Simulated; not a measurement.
SrCu$_{3}$Ge

Input file:

```
crystal:
  lattice:
    - [3.0922691621, -3.0924252483, 0.0]
    - [3.0922691621, 3.0924252483, 0.0]
    - [0.0, 0.0, 4.9047644548]
  atoms:
    - { symbol: Sr, position: [0.0, 0.0, 0.9274341636] }
    - { symbol: Cu, position: [0.0, 0.5, 0.4264961275] }
    - { symbol: Cu, position: [0.5, 0.0, 0.4264961275] }
    - { symbol: Cu, position: [0.5, 0.5, 0.6930700534] }
    - { symbol: Ge, position: [0.5, 0.5, 0.1883584671] }
basis:
  ecutwfc: 500
kpoints:
  mp_grid: { grid: [8, 8, 6] }
  band_path:
    path:
      - [[0.0, 0.0, 0.0], [0.0, 0.5, 0.0], [0.5, 0.49997476, 0.0], [0.0, 0.0, 0.0], [0.0, 0.0, 0.5], [0.0, 0.5, 0.5], [0.5, 0.49997476, 0.5], [0.0, 0.0, 0.5]]
      - [[0.0, 0.5, 0.0], [0.0, 0.5, 0.5]]
      - [[0.5, 0.49997476, 0.0], [0.5, 0.49997476, 0.5]]
    npoints: 14
hamiltonian:
  xc: r2scan
scf:
  occupations: { method: gaussian, width: 0.1 }
  n_extra_bands: 12
output:
  forces: true
  stress: true
  eigenvalues: true
  populations: true
  dos: { projected: true, de: 0.02, nscf_kmesh: { grid: [10, 10, 8] } }
  bader: true
  write_density: true
  write_potential: true
  elf: true
  volumetric_format: npy
```

Command:

```sh
dft run input.yaml --threads 1 --pin off --max-ram 2560MiB --backend cpu --events-out ev --progress --plain --runs-dir out
```

Below, planes, directions and counts refer to the conventional cell (a = 4.37 Å, b = 4.37 Å, c = 4.90 Å, α = 90.00°, β = 90.00°, γ = 90.00°).

Space group P4mm (the run itself found Cmm2); a generated structure, not necessarily the stable one; computed pressure about −2 GPa in this cell; computed without spin polarisation.

Method: DFT r2SCAN, scalar-relativistic, plane waves, PAW.

Predict the valence pseudo-density and electron localisation function between the atoms.

Answer. Cu–Ge (2.43 Å): ρ at the midpoint is about 0.39 e/Å³; the ELF is about 0.45 at the midpoint.
Sr–Cu (3.30 Å): ρ at the midpoint is about 0.09 e/Å³; the ELF is about 0.10 at the midpoint: no localised pair shows between them.
Sr–Ge (3.35 Å): the density is about 0.11 e/Å³ at the midpoint; the ELF peaks at about 0.55 in the valence shell of Ge, 1.3 Å from its nucleus, and drops to about 0.05 between the two atoms; no localised pair shows between them.
Cu–Ge (2.48 Å): ρ is about 0.43 e/Å³ halfway, with its minimum of 0.34 e/Å³ about 1.1 Å from Cu; the ELF is about 0.35 at the midpoint.
Bader's partition of the density gives Sr +1.39, Cu −0.35 to −0.24 and Ge −0.56 e.

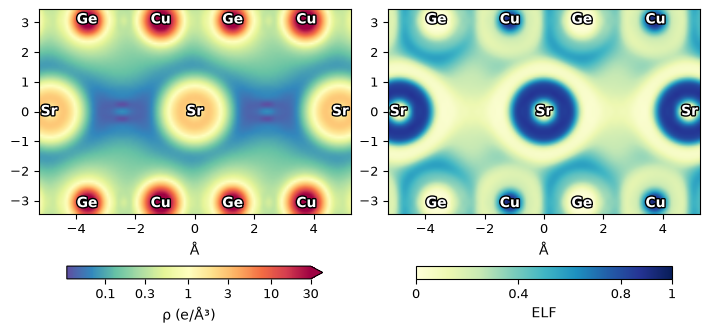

Computed valence pseudo-density and electron localisation function on the (110) plane of the conventional cell, in this order. 

Cost: the r2SCAN single point behind this (5 atoms in its input) took 5.8 min (wall time) on one thread of Arm Neoverse V1, with a peak memory of 0.94 GiB. The host was shared, and the program was a development build.
